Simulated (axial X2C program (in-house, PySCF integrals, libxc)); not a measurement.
# Run report: AtAl⁻, relativistic diatomic calculation

- system: AtAl⁻, single determinant with M_S = 1/2 and |Λ| = 1.
- method: HF, spin-free X2C-1e, At dyall-acv3z, Al dyall-av3z (cores contracted) (axial X2C program (in-house, PySCF integrals, libxc))

### Input
```
{"zs": [85, 13], "q": -1, "bas": ["dyall-acv3z", "dyall-av3z"], "levels": ["PBE0", "HF", "LDA"], "cc": true, "r0": 2.73, "thr": -1.0, "nmax": 90, "npts": 10, "nst": 2, "ntry": 6}
```

The line is the task of a batch: nuclear charges, charge, bases, the levels to run, a first guess of the distance and further settings. This report covers HF without spin-orbit coupling. The log is that of the reference distance 2.888 Å.

The run was one of a batch that the task file lists, launched with:
```bash
python <driver script> task.json out
```

### Output
```
spin-free X2C-1e  HF
basis functions 229  fitting functions 1256  grid points 5083
iter        total energy     max residual
   1     -23109.859151768     6.97e-01
   2     -23109.893314975     1.28e-02
   3     -23109.894078672     1.44e-02
   4     -23109.894212193     3.05e-03
   5     -23109.894240490     1.01e-03
   6     -23109.894252181     1.20e-03
   7     -23109.894257167     4.46e-04
   8     -23109.894259110     1.00e-04
   9     -23109.894259595     1.47e-04
  10     -23109.894259705     4.95e-05
  11     -23109.894259725     8.84e-06
  12     -23109.894259730     1.26e-05
  13     -23109.894259731     7.06e-06
  14     -23109.894259731     1.26e-06
converged
one-electron -31981.75509786  Coulomb 9102.56103692  exact exchange -433.17278122  xc functional 0.00000000  nuclear repulsion 202.47258243
correlated 11  virtual 267  natural virtual 90  E(MP2) -0.190428564  MP2 remainder -0.009025423
iter   CCSD correlation   residual
   1     -0.198558711   1.32e-01
   2     -0.205872198   5.18e-02
   3     -0.206558271   1.82e-02
   4     -0.206703117   8.00e-03
   5     -0.206751772   2.50e-03
   6     -0.206747207   9.43e-04
   7     -0.206748992   3.95e-04
   8     -0.206751465   1.57e-04
   9     -0.206750853   6.02e-05
  10     -0.206751016   2.31e-05
  11     -0.206750848   7.70e-06
  12     -0.206750870   3.09e-06
  13     -0.206750869   1.21e-06
(T) -0.009628514064254301  T1 0.0218  D1 0.0388  max T2 0.073
```

### The points of the curve

```tsv
R (Å)	E (hartree)	dipole (D; origin at the first atom, positive when the second is positive)	highest filled (eV)	lowest empty (eV)
2.715	−23109.890381	−8.68	−0.52	2.92
2.801	−23109.892898	−8.22	−0.65	2.92
2.888	−23109.894260	−7.78	−0.77	2.92
2.989	−23109.894811	−7.28	−0.92	2.91
3.090	−23109.894591	−6.80	−1.06	2.89
```

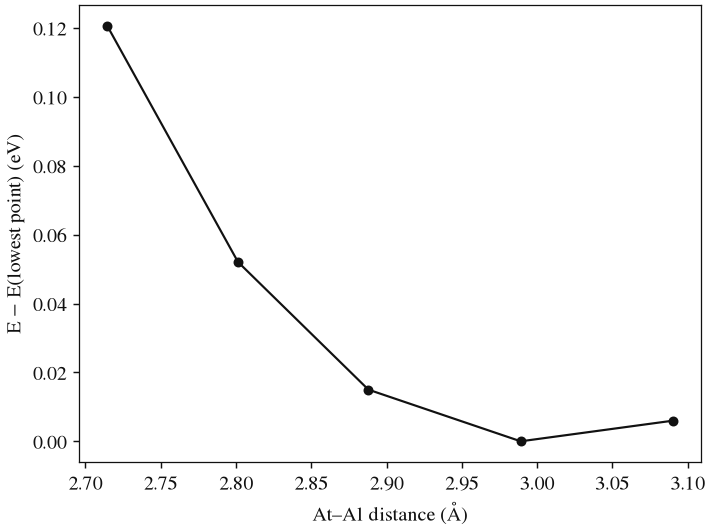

Fig. 1: Energy at 5 bond lengths, for one set of occupations held fixed; the line joins the points. The lowest point is at 2.99 Å; the points are too few or too rough near it for spectroscopic constants. The lowest point lies 0.60 eV below At⁻ + Al.

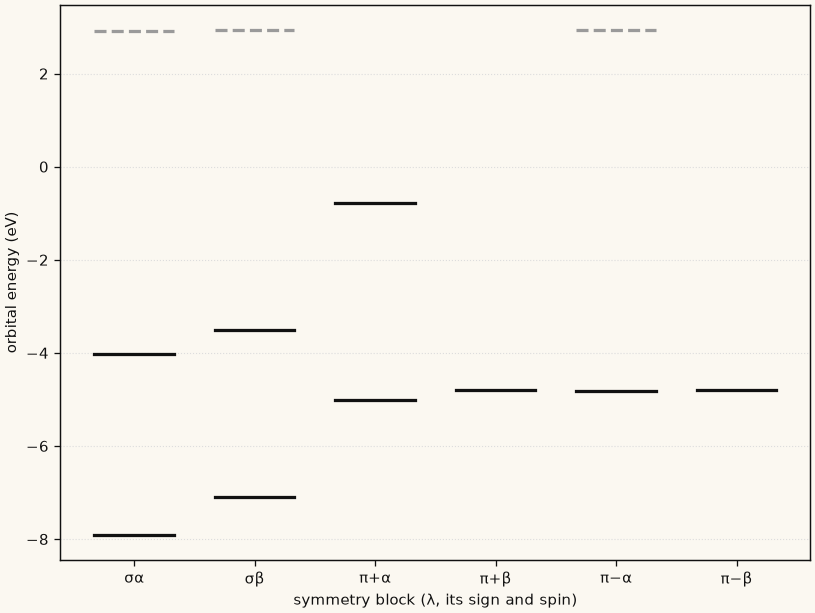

Fig. 2: Orbital energies near the frontier at 2.89 Å, filled (solid) and empty (dashed); a label such as π−α means λ = −1 and α spin. The highest filled orbital (π+α; 80 % Al p, 8 % At d) lies at −0.77 eV, the lowest empty one (σα; 95 % Al p, 2 % At p) at 2.92 eV.

### Results in brief

| quantity | value |
| --- | --- |
| outcome | converged |
| largest ⟨S²⟩ along the curve | 0.76 |
| hardware | 1 thread of Arm Neoverse V2, 24 GiB of memory available, shared host |
| wall time | 6.6 s |
| peak memory | 0.78 GiB |

### Remarks

Hartree–Fock lacks correlation, so it usually binds too weakly. Caveats: 5 of the 10 points asked for were kept.
